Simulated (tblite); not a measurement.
C₃H₆NPSi: geometry relaxation (part 1 of 2)

The run: geometry relaxation of C₃H₆NPSi. Method and program: GFN2-xTB geometry optimisation, gas phase (tblite 0.8.0).

It belongs to a series of runs on one base structure; here: H on C replaced by ethynyl.

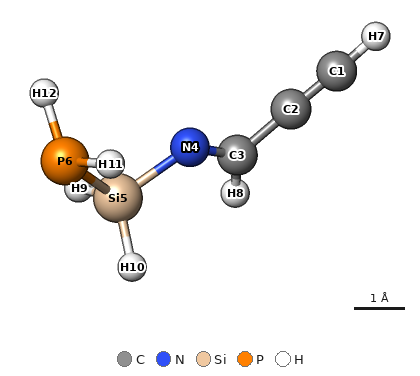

**Figure 1.** The starting structure (ball-and-stick view, seen at a tilt; atoms are numbered from 1 in the order of the input). Bond lengths as drawn: C–C 1.21 to 1.44 Å, C–H 1.06 to 1.07 Å, C–N 1.29 Å, H–P 1.46 to 1.47 Å, H–Si 1.45 to 1.48 Å, N–Si 1.80 Å and P–Si 2.23 Å.

Input file:
```
{"job": {"kind": "relax", "xc": "GFN2-xTB", "basis": "xTB"}, "charge": 0, "multiplicity": 1}
C      3.451600     0.860900     0.099600
C      2.459400     0.162500     0.059700
C      1.283400    -0.673300     0.034600
N      0.154900    -0.058200    -0.038500
Si    -1.447700    -0.867600    -0.079700
P     -2.892900     0.833400     0.002000
H      4.312300     1.494700     0.106600
H      1.314100    -1.736500     0.056600
H     -1.579700    -1.620200    -1.342500
H     -1.701500    -1.713000     1.072700
H     -2.576200     1.640700     1.186000
H     -2.776400     1.676000    -1.183100
```

The first line tells a small driver script what to run in tblite; the rest is the geometry in Å.

Hardware: 1 CPU thread, shared host.

Launch command:
```bash
OMP_NUM_THREADS=1 python <driver script> task.json out
```

What the program printed:
```
step      E/eV     max force
  0    -449.88531    2.654
  1    -450.08871    1.414
  2    -450.23846    1.972
  3    -450.33741    2.909
  4    -450.51196    1.335
  5    -450.56990    0.422
  6    -450.57909    0.266
  7    -450.58464    0.164
  8    -450.58730    0.157
  9    -450.59197    0.252
 10    -450.59599    0.270
 11    -450.60013    0.206
 12    -450.60320    0.143
 13    -450.60553    0.154
 14    -450.60750    0.146
 15    -450.60900    0.085
 16    -450.60975    0.072
 17    -450.61016    0.068
 18    -450.61063    0.070
 19    -450.61150    0.084
 20    -450.61301    0.129
 21    -450.61496    0.133
 22    -450.61641    0.077
 23    -450.61697    0.057
 24    -450.61719    0.052
 25    -450.61745    0.061
 26    -450.61781    0.059
 27    -450.61822    0.077
 28    -450.61866    0.082
 29    -450.61913    0.072
 30    -450.61971    0.089
 31    -450.62046    0.095
 32    -450.62145    0.100
 33    -450.62295    0.162
 34    -450.62556    0.221
 35    -450.62980    0.253
 36    -450.63646    0.342
 37    -450.64527    0.473
 38    -450.64261    0.947
 39    -450.66176    0.450
 40    -450.66684    0.281
 41    -450.67495    0.311
 42    -450.68613    0.897
 43    -450.69923    0.263
 44    -450.70974    0.195
 45    -450.71672    0.451
 46    -450.72107    0.183
 47    -450.72410    0.178
 48    -450.72872    0.152
 49    -450.73056    0.170
 50    -450.73179    0.084
 51    -450.73266    0.067
 52    -450.73324    0.088
 53    -450.73402    0.109
 54    -450.73481    0.105
 55    -450.73569    0.097
 56    -450.73656    0.072
 57    -450.73737    0.104
 58    -450.73798    0.095
 59    -450.73852    0.141
 60    -450.73907    0.094
 61    -450.73978    0.068
 62    -450.74052    0.102
 63    -450.74161    0.130
 64    -450.74255    0.103
 65    -450.74322    0.073
 66    -450.74364    0.062
 67    -450.74396    0.065
 68    -450.74429    0.066
 69    -450.74469    0.070
 70    -450.74504    0.066
 71    -450.74524    0.033
 72    -450.74533    0.028
 73    -450.74539    0.035
 74    -450.74551    0.045
 75    -450.74571    0.051
 76    -450.74598    0.046
 77    -450.74621    0.042
 78    -450.74634    0.028
 79    -450.74643    0.027
 80    -450.74656    0.034
 81    -450.74674    0.038
 82    -450.74690    0.036
 83    -450.74698    0.016
 84    -450.74700    0.013
 85    -450.74702    0.014
 86    -450.74704    0.013
 87    -450.74707    0.014
 88    -450.74710    0.015
 89    -450.74712    0.011
 90    -450.74714    0.010
 91    -450.74715    0.010
```

Trajectory as extended XYZ (Å, eV, eV/Å), 40 of the 92 frames kept, from step=0 to step=91:
```
12
Properties=species:S:1:pos:R:3:forces:R:3 step=0 energy=-449.88531
C     3.4516    0.8609    0.0996   -0.5880  -0.3870  -0.0830
C     2.4594    0.1625    0.0597    0.4500  -0.3390   0.0780
C     1.2834   -0.6733    0.0346   -0.9000   2.4910  -0.1650
N     0.1549   -0.0582   -0.0385    0.0670  -1.4580   0.0830
Si   -1.4477   -0.8676   -0.0797    1.3160   1.3740  -0.4050
P    -2.8929    0.8334    0.0020   -1.3150   0.3070   0.2080
H     4.3123    1.4947    0.1066   -0.5680  -0.3900   0.0150
H     1.3141   -1.7365    0.0566    0.6970  -0.7500   0.0880
H    -1.5797   -1.6202   -1.3425   -0.0600   0.1410   0.2280
H    -1.7015   -1.7130    1.0727   -0.0310  -0.1150   0.1360
H    -2.5762    1.6407    1.1860    0.3080  -0.4330  -1.5440
H    -2.7764    1.6760   -1.1831    0.6220  -0.4410   1.3590
12
Properties=species:S:1:pos:R:3:forces:R:3 step=2 energy=-450.23846
C     3.4459    0.8585    0.0967   -1.6060  -1.1420  -0.0850
C     2.4605    0.1406    0.0621    1.2970   0.9870   0.0580
C     1.2770   -0.6163    0.0305   -0.3540  -1.2360   0.0060
N     0.1302   -0.0935   -0.0373    0.8580   0.6140   0.0040
Si   -1.4034   -0.8153   -0.0924   -1.1830  -0.1310   0.1340
P    -2.9480    0.8409    0.0104   -0.7690  -0.5300   0.0400
H     4.2872    1.4763    0.1074    0.2240   0.0890   0.0230
H     1.3458   -1.7475    0.0601    0.5620   0.8950   0.0360
H    -1.5818   -1.6128   -1.3318   -0.0030   0.2630   0.2560
H    -1.7012   -1.7137    1.0733    0.1390   0.3500  -0.4110
H    -2.5622    1.6237    1.1198    0.3270  -0.0520  -0.9230
H    -2.7490    1.6584   -1.1245    0.5080  -0.1090   0.8620
12
Properties=species:S:1:pos:R:3:forces:R:3 step=5 energy=-450.56990
C     3.4177    0.8421    0.0900    0.0740   0.0480  -0.0040
C     2.4572    0.1213    0.0653    0.0820   0.2730  -0.0280
C     1.2761   -0.6337    0.0283   -0.3410   0.0110   0.0240
N     0.1451   -0.0781   -0.0372   -0.2110   0.0780  -0.0220
Si   -1.4446   -0.7675   -0.0924   -0.0160  -0.0070   0.1800
P    -3.0686    0.7971    0.0199   -0.0910  -0.3090  -0.0400
H     4.2667    1.4547    0.1100    0.1380   0.0310   0.0130
H     1.4221   -1.7079    0.0669    0.0640  -0.4160   0.0250
H    -1.5853   -1.5833   -1.3030   -0.0640   0.1330  -0.0690
H    -1.6898   -1.6852    1.0419    0.0410   0.1710  -0.0820
H    -2.5175    1.6059    0.9854    0.1580   0.0170   0.0490
H    -2.6779    1.6338   -1.0012    0.1660  -0.0290  -0.0450
12
Properties=species:S:1:pos:R:3:forces:R:3 step=7 energy=-450.58464
C     3.4203    0.8441    0.0894   -0.0220  -0.0200  -0.0040
C     2.4541    0.1289    0.0640   -0.0750   0.1390  -0.0260
C     1.2664   -0.6351    0.0296   -0.0270   0.0150   0.0170
N     0.1376   -0.0731   -0.0379   -0.0170  -0.0700   0.0110
Si   -1.4500   -0.7652   -0.0862    0.0160   0.0080  -0.0490
P    -3.0795    0.7828    0.0192    0.0720   0.0710   0.0110
H     4.2727    1.4551    0.1108    0.0740  -0.0080   0.0080
H     1.4293   -1.7206    0.0685   -0.0640  -0.0030   0.0150
H    -1.5886   -1.5743   -1.3038   -0.0590   0.1290  -0.0420
H    -1.6873   -1.6761    1.0373    0.0060   0.0200   0.0910
H    -2.5081    1.6037    0.9773    0.0240  -0.1340  -0.0180
H    -2.6656    1.6292   -0.9942    0.0730  -0.1460  -0.0130
12
Properties=species:S:1:pos:R:3:forces:R:3 step=9 energy=-450.59197
C     3.4224    0.8453    0.0888    0.0090   0.0110  -0.0030
C     2.4448    0.1442    0.0610   -0.0880  -0.0110  -0.0050
C     1.2601   -0.6351    0.0317    0.1480   0.0120  -0.0040
N     0.1312   -0.0752   -0.0375    0.0720  -0.0560   0.0150
Si   -1.4525   -0.7649   -0.0855   -0.0580  -0.0320  -0.0290
P    -3.0782    0.7793    0.0191    0.0150   0.0490   0.0030
H     4.2818    1.4543    0.1119   -0.0810  -0.0980  -0.0010
H     1.4266   -1.7282    0.0706   -0.0630   0.2430   0.0170
H    -1.5956   -1.5589   -1.3090   -0.0590   0.0780  -0.0660
H    -1.6854   -1.6692    1.0424   -0.0030  -0.0150   0.0910
H    -2.5007    1.5925    0.9750    0.0370  -0.0810   0.0260
H    -2.6533    1.6154   -0.9945    0.0700  -0.1010  -0.0430
12
Properties=species:S:1:pos:R:3:forces:R:3 step=12 energy=-450.60320
C     3.4222    0.8453    0.0873   -0.0190   0.0000  -0.0010
C     2.4271    0.1702    0.0560    0.0840  -0.1140   0.0230
C     1.2598   -0.6284    0.0341   -0.0590   0.0950  -0.0260
N     0.1243   -0.0845   -0.0357   -0.0740   0.0750  -0.0170
Si   -1.4608   -0.7686   -0.0844   -0.0100  -0.0770   0.0600
P    -3.0779    0.7758    0.0189   -0.0370  -0.0350  -0.0090
H     4.2880    1.4414    0.1135   -0.0360  -0.0260  -0.0070
H     1.4188   -1.7156    0.0772    0.0940   0.0860   0.0280
H    -1.6160   -1.5231   -1.3274   -0.0440  -0.0070  -0.0600
H    -1.6824   -1.6584    1.0605   -0.0080  -0.0320   0.0020
H    -2.4809    1.5650    0.9748    0.0510   0.0320   0.0730
H    -2.6210    1.5801   -1.0007    0.0590   0.0030  -0.0650
12
Properties=species:S:1:pos:R:3:forces:R:3 step=14 energy=-450.60750
C     3.4203    0.8451    0.0866   -0.0110  -0.0020  -0.0010
C     2.4258    0.1709    0.0558    0.0430  -0.0370   0.0070
C     1.2571   -0.6189    0.0330   -0.1400   0.0410   0.0000
N     0.1177   -0.0832   -0.0361   -0.0860   0.0930  -0.0290
Si   -1.4650   -0.7757   -0.0810   -0.0090  -0.0310  -0.0130
P    -3.0792    0.7742    0.0185    0.0550   0.0300   0.0110
H     4.2870    1.4341    0.1135    0.0720   0.0420  -0.0030
H     1.4219   -1.7014    0.0818    0.0820  -0.0480   0.0240
H    -1.6271   -1.5102   -1.3388   -0.0220  -0.0110   0.0120
H    -1.6821   -1.6580    1.0687   -0.0080  -0.0640  -0.0060
H    -2.4704    1.5562    0.9799    0.0000   0.0020  -0.0100
H    -2.6048    1.5662   -1.0079    0.0260  -0.0150   0.0080
12
Properties=species:S:1:pos:R:3:forces:R:3 step=16 energy=-450.60975
C     3.4196    0.8455    0.0862    0.0050   0.0040   0.0000
C     2.4266    0.1685    0.0562   -0.0300   0.0380  -0.0050
C     1.2495   -0.6121    0.0325   -0.0150  -0.0030   0.0180
N     0.1098   -0.0768   -0.0381   -0.0070   0.0200  -0.0260
Si   -1.4687   -0.7816   -0.0796   -0.0160   0.0070  -0.0250
P    -3.0770    0.7745    0.0188    0.0510   0.0320   0.0110
H     4.2897    1.4320    0.1133    0.0310   0.0030  -0.0040
H     1.4278   -1.6951    0.0856   -0.0170   0.0000   0.0160
H    -1.6343   -1.5045   -1.3441   -0.0130  -0.0240   0.0320
H    -1.6824   -1.6619    1.0723   -0.0040  -0.0690  -0.0210
H    -2.4647    1.5523    0.9824   -0.0040   0.0040  -0.0330
H    -2.5947    1.5585   -1.0114    0.0200  -0.0130   0.0350
12
Properties=species:S:1:pos:R:3:forces:R:3 step=19 energy=-450.61150
C     3.4198    0.8464    0.0859   -0.0020  -0.0010  -0.0010
C     2.4219    0.1752    0.0556   -0.0130   0.0470   0.0040
C     1.2428   -0.6065    0.0349    0.0560   0.0320  -0.0080
N     0.1033   -0.0710   -0.0438    0.0190  -0.0540  -0.0070
Si   -1.4729   -0.7847   -0.0802    0.0300  -0.0210   0.0500
P    -3.0705    0.7770    0.0204   -0.0630  -0.0450  -0.0020
H     4.2951    1.4294    0.1125   -0.0470  -0.0440  -0.0070
H     1.4278   -1.6902    0.0916   -0.0590   0.0550   0.0250
H    -1.6421   -1.5043   -1.3433   -0.0140  -0.0400  -0.0040
H    -1.6830   -1.6750    1.0694    0.0050  -0.0220  -0.0670
H    -2.4590    1.5515    0.9796    0.0460   0.0580   0.0390
H    -2.5821    1.5515   -1.0086    0.0410   0.0360  -0.0220
12
Properties=species:S:1:pos:R:3:forces:R:3 step=21 energy=-450.61496
C     3.4199    0.8481    0.0852   -0.0250  -0.0120  -0.0040
C     2.4094    0.1955    0.0548    0.0320   0.0280   0.0100
C     1.2329   -0.5894    0.0396    0.0290   0.0450  -0.0500
N     0.0903   -0.0633   -0.0584   -0.0080  -0.0840   0.0260
Si   -1.4791   -0.7949   -0.0779    0.0570  -0.0520   0.0620
P    -3.0588    0.7815    0.0247   -0.1180  -0.0610  -0.0010
H     4.3031    1.4190    0.1095   -0.0540  -0.0320  -0.0070
H     1.4206   -1.6710    0.1088   -0.0360   0.0370   0.0510
H    -1.6620   -1.5102   -1.3409    0.0000  -0.0330  -0.0270
H    -1.6842   -1.7114    1.0554    0.0210   0.0400  -0.0830
H    -2.4420    1.5563    0.9776    0.0680   0.0660   0.0790
H    -2.5490    1.5392   -1.0043    0.0340   0.0570  -0.0550
12
Properties=species:S:1:pos:R:3:forces:R:3 step=23 energy=-450.61697
C     3.4194    0.8491    0.0846   -0.0060   0.0030  -0.0060
C     2.4028    0.2076    0.0548   -0.0010  -0.0040  -0.0050
C     1.2285   -0.5777    0.0401   -0.0120  -0.0060  -0.0270
N     0.0826   -0.0620   -0.0661   -0.0260  -0.0260   0.0220
Si   -1.4806   -0.8036   -0.0754   -0.0100  -0.0120  -0.0210
P    -3.0545    0.7840    0.0276   -0.0100   0.0130   0.0110
H     4.3058    1.4119    0.1073    0.0010   0.0110  -0.0020
H     1.4143   -1.6573    0.1218    0.0120  -0.0070   0.0550
H    -1.6731   -1.5171   -1.3398    0.0150  -0.0110  -0.0150
H    -1.6841   -1.7333    1.0431    0.0210   0.0250  -0.0260
H    -2.4302    1.5625    0.9801    0.0220  -0.0010   0.0180
H    -2.5296    1.5352   -1.0042   -0.0070   0.0130  -0.0040
12
Properties=species:S:1:pos:R:3:forces:R:3 step=26 energy=-450.61781
C     3.4184    0.8498    0.0835   -0.0050   0.0040  -0.0080
C     2.4015    0.2086    0.0537   -0.0190  -0.0020  -0.0230
C     1.2272   -0.5775    0.0373   -0.0010  -0.0200   0.0500
N     0.0793   -0.0658   -0.0645    0.0190   0.0140  -0.0240
Si   -1.4828   -0.8058   -0.0787   -0.0350   0.0290  -0.0370
P    -3.0548    0.7867    0.0297    0.0380   0.0300   0.0060
H     4.3052    1.4124    0.1066   -0.0090   0.0040   0.0000
H     1.4146   -1.6562    0.1319    0.0140  -0.0040   0.0250
H    -1.6717   -1.5211   -1.3421    0.0090  -0.0050  -0.0240
H    -1.6810   -1.7336    1.0375    0.0000  -0.0180   0.0250
H    -2.4256    1.5639    0.9834    0.0070  -0.0260  -0.0150
H    -2.5291    1.5377   -1.0044   -0.0200  -0.0050   0.0260
12
Properties=species:S:1:pos:R:3:forces:R:3 step=28 energy=-450.61866
C     3.4161    0.8511    0.0810   -0.0150  -0.0020  -0.0100
C     2.3959    0.2147    0.0499   -0.0080  -0.0020  -0.0190
C     1.2225   -0.5747    0.0389    0.0090  -0.0010   0.0820
N     0.0728   -0.0684   -0.0673    0.0350   0.0090  -0.0610
Si   -1.4897   -0.8085   -0.0850    0.0160   0.0050   0.0080
P    -3.0514    0.7925    0.0338    0.0050  -0.0090  -0.0040
H     4.3056    1.4108    0.1053   -0.0350  -0.0070  -0.0040
H     1.4157   -1.6511    0.1511    0.0010   0.0010   0.0090
H    -1.6742   -1.5257   -1.3477    0.0020   0.0090  -0.0290
H    -1.6771   -1.7413    1.0300   -0.0190  -0.0090   0.0170
H    -2.4138    1.5631    0.9855    0.0240  -0.0120   0.0010
H    -2.5213    1.5366   -1.0016   -0.0150   0.0180   0.0100
12
Properties=species:S:1:pos:R:3:forces:R:3 step=30 energy=-450.61971
C     3.4119    0.8526    0.0771   -0.0160  -0.0020  -0.0070
C     2.3877    0.2227    0.0439    0.0080  -0.0140   0.0190
C     1.2171   -0.5705    0.0472   -0.0010   0.0160   0.0230
N     0.0663   -0.0705   -0.0763    0.0110  -0.0140  -0.0640
Si   -1.4966   -0.8123   -0.0921    0.0700  -0.0410   0.0370
P    -3.0462    0.7992    0.0388   -0.0240  -0.0510  -0.0010
H     4.3038    1.4078    0.1030   -0.0290   0.0050  -0.0150
H     1.4168   -1.6436    0.1765   -0.0160  -0.0030   0.0260
H    -1.6781   -1.5299   -1.3569   -0.0010   0.0380  -0.0020
H    -1.6739   -1.7526    1.0220   -0.0300   0.0220  -0.0170
H    -2.3965    1.5607    0.9881    0.0350   0.0020   0.0150
H    -2.5111    1.5357   -0.9973   -0.0070   0.0440  -0.0140
12
Properties=species:S:1:pos:R:3:forces:R:3 step=33 energy=-450.62295
C     3.3976    0.8564    0.0651    0.0230   0.0200   0.0090
C     2.3709    0.2324    0.0324    0.0210  -0.0420   0.1010
C     1.2072   -0.5656    0.0724   -0.0190  -0.0220  -0.1590
N     0.0579   -0.0816   -0.1107    0.0070  -0.0320  -0.0230
Si   -1.5015   -0.8255   -0.1094    0.0060  -0.0070  -0.0120
P    -3.0332    0.8092    0.0517    0.0690  -0.0400   0.0110
H     4.2899    1.4070    0.0940    0.0330   0.0550  -0.0420
H     1.4172   -1.6306    0.2489   -0.0550   0.0180   0.0910
H    -1.6796   -1.5346   -1.3827   -0.0110   0.0760   0.0500
H    -1.6718   -1.7697    1.0019   -0.0440   0.0070  -0.0170
H    -2.3507    1.5526    0.9989   -0.0090  -0.0350  -0.0390
H    -2.5027    1.5493   -0.9886   -0.0200   0.0030   0.0300
12
Properties=species:S:1:pos:R:3:forces:R:3 step=35 energy=-450.62980
C     3.3714    0.8649    0.0433    0.0930   0.0570   0.0340
C     2.3458    0.2406    0.0247    0.0360  -0.0890   0.1260
C     1.1911   -0.5625    0.1039   -0.0600  -0.0960  -0.2260
N     0.0489   -0.1093   -0.1825    0.1960  -0.1050   0.0550
Si   -1.5019   -0.8512   -0.1408   -0.1710   0.1350  -0.0860
P    -3.0025    0.8189    0.0760    0.1960   0.0350   0.0100
H     4.2624    1.4146    0.0708    0.0820   0.1000  -0.0690
H     1.4089   -1.6065    0.3939   -0.1450   0.1800   0.0860
H    -1.6794   -1.5316   -1.4259   -0.0510   0.0560   0.0220
H    -1.6768   -1.7944    0.9642   -0.0540  -0.0700   0.0380
H    -2.2676    1.5332    1.0167   -0.0860  -0.0880  -0.1180
H    -2.4990    1.5827   -0.9703   -0.0370  -0.1140   0.1270
12
Properties=species:S:1:pos:R:3:forces:R:3 step=37 energy=-450.64527
C     3.3439    0.8773    0.0204    0.1050   0.0550   0.0470
C     2.3224    0.2459    0.0342    0.1230  -0.0970   0.0040
C     1.1737   -0.5605    0.1226   -0.0900  -0.1630   0.0430
N     0.0471   -0.1515   -0.2781    0.3840  -0.2190   0.1690
Si   -1.4991   -0.8802   -0.1738   -0.2520   0.2000  -0.1080
P    -2.9534    0.8200    0.1041    0.1400   0.1050   0.0150
H     4.2337    1.4297    0.0339    0.0690   0.1040  -0.0640
H     1.3789   -1.5583    0.5750   -0.2280   0.3930  -0.0990
H    -1.6917   -1.5066   -1.4740   -0.1110  -0.0410  -0.0940
H    -1.6963   -1.8281    0.9231   -0.0270  -0.0850   0.0320
H    -2.1685    1.4995    1.0291   -0.0990  -0.0600  -0.0950
H    -2.4894    1.6120   -0.9425   -0.0150  -0.1920   0.1510
12
Properties=species:S:1:pos:R:3:forces:R:3 step=40 energy=-450.66684
C     3.3409    0.8835    0.0164    0.1380   0.0690   0.0310
C     2.3171    0.2566    0.0355    0.0030  -0.1880  -0.0320
C     1.1679   -0.5547    0.1301   -0.1220   0.1670   0.0220
N     0.0438   -0.1736   -0.3019    0.2120  -0.1580   0.0940
Si   -1.5128   -0.8868   -0.1873   -0.0380   0.0300  -0.0320
P    -2.9349    0.8267    0.1161   -0.0170  -0.0270   0.0750
H     4.2343    1.4311    0.0189    0.0470   0.0990  -0.0530
H     1.3549   -1.5136    0.6345   -0.0880   0.0380   0.0310
H    -1.7173   -1.4959   -1.4962   -0.1020  -0.0170  -0.0490
H    -1.7016   -1.8536    0.9074   -0.0270   0.0260  -0.0860
H    -2.1308    1.4847    1.0298   -0.0330   0.0120  -0.0060
H    -2.4604    1.5950   -0.9294    0.0270  -0.0520   0.0040
12
Properties=species:S:1:pos:R:3:forces:R:3 step=42 energy=-450.68613
C     3.3160    0.9024   -0.0071    0.0070  -0.0380   0.0110
C     2.3018    0.2572    0.0353    0.0490  -0.1280  -0.0540
C     1.1473   -0.5430    0.1700   -0.5500   0.0300   0.1020
N     0.0471   -0.2539   -0.4017    0.6860  -0.3280   0.4750
Si   -1.5288   -0.9174   -0.2427    0.1130  -0.0640  -0.0450
P    -2.8774    0.8410    0.1647    0.0130  -0.1370   0.0670
H     4.2078    1.4554   -0.0355   -0.0170   0.0570  -0.0410
H     1.2940   -1.4048    0.8685   -0.1660   0.4150  -0.3650
H    -1.7627   -1.4744   -1.5740   -0.1170   0.0240   0.0460
H    -1.7228   -1.9093    0.8394   -0.0310   0.1180  -0.1710
H    -1.9997    1.4436    1.0473   -0.0210   0.0450   0.0160
H    -2.4214    1.6025   -0.8900    0.0340   0.0060  -0.0430
12
Properties=species:S:1:pos:R:3:forces:R:3 step=44 energy=-450.70974
C     3.3194    0.9068   -0.0063   -0.1120  -0.1280  -0.0230
C     2.3192    0.2367    0.0354    0.1110   0.0940  -0.0610
C     1.1485   -0.5406    0.1860   -0.1280   0.0260   0.1130
N     0.0639   -0.2863   -0.4102    0.0700  -0.0210   0.0860
Si   -1.5269   -0.9186   -0.2579    0.1720  -0.0820  -0.0420
P    -2.8687    0.8375    0.1795    0.0300  -0.1250  -0.0480
H     4.2039    1.4741   -0.0546   -0.0720  -0.0160  -0.0140
H     1.2635   -1.3651    0.9059    0.0060   0.0410  -0.0090
H    -1.7844   -1.4693   -1.5896   -0.0680   0.0610   0.0780
H    -1.7353   -1.9142    0.8160   -0.0290   0.0880  -0.1370
H    -1.9838    1.4395    1.0503    0.0240   0.0640   0.0670
H    -2.4181    1.5988   -0.8805   -0.0050  -0.0020  -0.0100
```

Run time: the GFN2-xTB geometry optimisation behind this (12 atoms in its input) took 0.54 s on one thread of Arm Neoverse V1, with a peak memory of 0.18 GiB. The machine was shared with other jobs, which can slow a run.
